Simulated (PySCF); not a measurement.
**Run report: Si₂H₇ClO, frequency calculation**

Si₂H₇ClO, computed with RKS PBE0-D4/def2-SVP, density fitting (PySCF 2.14.0).

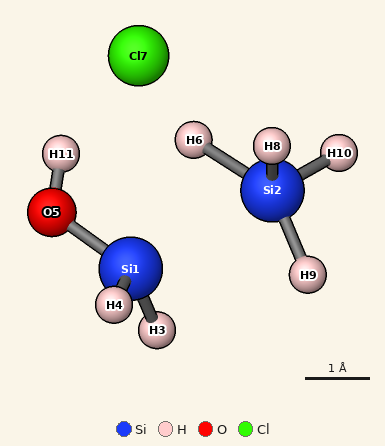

*The structure as given in the input (ball-and-stick view, seen at a tilt; atoms are numbered from 1 in the order of the input).*

Bond lengths as drawn: H–O 0.99 Å, H–Si 1.45 to 1.70 Å and O–Si 1.59 Å.

## Input
```python
import json, numpy as np
from pyscf import gto, scf, dft, mp, cc
EV, BOHR = 27.211386245988, 0.529177210903
mol = gto.M(atom="""
Si -1.243500 0.422100 -0.296100
Si 0.657600 -1.300400 0.074100
H -1.499000 0.278600 -1.722500
H -2.265800 -0.148100 0.566400
O -0.963200 1.922900 0.143400
H 0.994200 0.361200 0.143500
Cl 1.910800 1.824800 0.441900
H 0.794700 -1.700000 1.474300
H -0.262000 -2.295300 -0.499200
H 1.912600 -1.594300 -0.620800
H -0.036400 2.228500 0.295000
""", basis="def2-svp", charge=0, spin=0, max_memory=8670, verbose=0)
def mean_field(mol, dm=None):
    mf = dft.RKS(mol, xc="pbe0").density_fit()
    mf.conv_tol = 1e-9; mf.grids.level = 4
    mf.kernel(dm0=dm)
    if not mf.converged: mf = mf.newton().run(mf.mo_coeff, mf.mo_occ)
    assert mf.converged
    return mf
def d4(mol):
    from pyscf.dispersion.dftd4 import DFTD4Dispersion
    real = gto.M(atom=[(mol.atom_pure_symbol(i), mol.atom_coord(i)) for i in range(11)], unit='B', charge=mol.charge, spin=None, basis='def2-svp', verbose=0)
    r = DFTD4Dispersion(real, xc="pbe0", atm=True).get_dispersion(grad=True); return r["energy"], r["gradient"]
def energy_and_gradient(mol, dm=None):
    mf = mean_field(mol, dm); e, g = d4(mol)
    return mf, (mf.e_tot + e) * EV, (mf.nuc_grad_method().kernel()[:11] + g) * EV / BOHR
out = {}
from pyscf.hessian import thermo
mf = mean_field(mol); n = mol.natm; h = mf.Hessian().kernel(); x0 = mol.atom_coords()
for i in range(n):
    for a in range(3):
        g = []
        for s in (1, -1):
            x = x0.copy(); x[i, a] += s * 0.005; g.append(d4(mol.set_geom_(x, unit='B', inplace=False))[1])
        h[i, :, a, :] += (g[0] - g[1]) / 0.01
for i in range(n): h[i, i] -= h[i].sum(0)  # translational sum rule: the analytic Hessian lacks the grid's response
w = thermo.harmonic_analysis(mol, h, imaginary_freq=False)['freq_wavenumber']; r = w[w > 0] * 1.239842e-4; T = [298.15, 498.15, 698.15, 898.15]
print("Vibrations: " + " ".join(f"{a:.2f}" for a in w) + f" cm⁻¹, zero-point energy {r.sum() / 2:.6f} eV")
A = [r.sum() / 2 + 8.617333e-5 * t * np.log(1 - np.exp(-r / 8.617333e-5 / t)).sum() for t in T]
out.update(energy=(mf.e_tot + d4(mol)[0]) * EV, converged=True, hessian=(h.transpose(0, 2, 1, 3).reshape(3 * n, -1) * EV / BOHR**2).round(5).tolist(), temperatures=T, free_energy=A)
out['s2'] = mf.spin_square()[0]; out['nelec'] = mol.nelec
print(f"Total energy {out['energy']:.6f} eV, <S^2> {out['s2']:.4f}")
json.dump(out, open("out.json", "w"), default=float)
```

Launched with:
```bash
OMP_NUM_THREADS=4 python run.py
```

## Output
```
Vibrations: -835.54 -337.53 -213.13 125.73 135.88 186.97 254.36 301.55 367.02 437.46 506.19 667.14 711.09 729.59 843.38 883.55 913.18 915.16 970.93 1070.69 1294.43 2338.89 2383.64 2400.20 2412.70 2438.51 3388.00 cm⁻¹, zero-point energy 1.653716 eV
Total energy -30414.659633 eV, <S^2> 0.0000
```

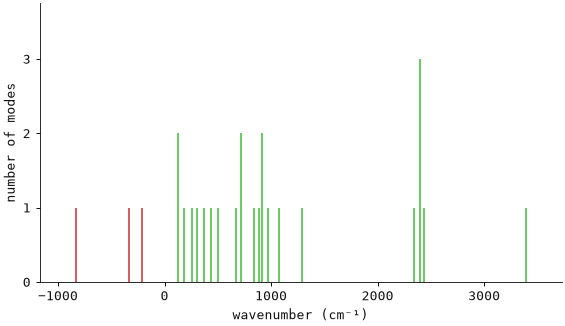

*Harmonic vibrational wavenumbers from the force constants; neighbouring modes closer than 19 cm⁻¹ are counted in one stick, and imaginary ones are drawn at negative wavenumbers.*

27 modes from 836i to 3388 cm⁻¹, 3 imaginary beyond 8i (836i, 338i, 213i cm⁻¹): not a minimum.

## Results in brief

```tsv
quantity	value
outcome	converged
total energy	−30414.6596 eV
hardware	4 threads of Intel Xeon @ 2.50GHz, 180 GiB of memory available, shared host
wall time	4.2 min (CPU time 12 min)
peak memory	1.4 GiB
```
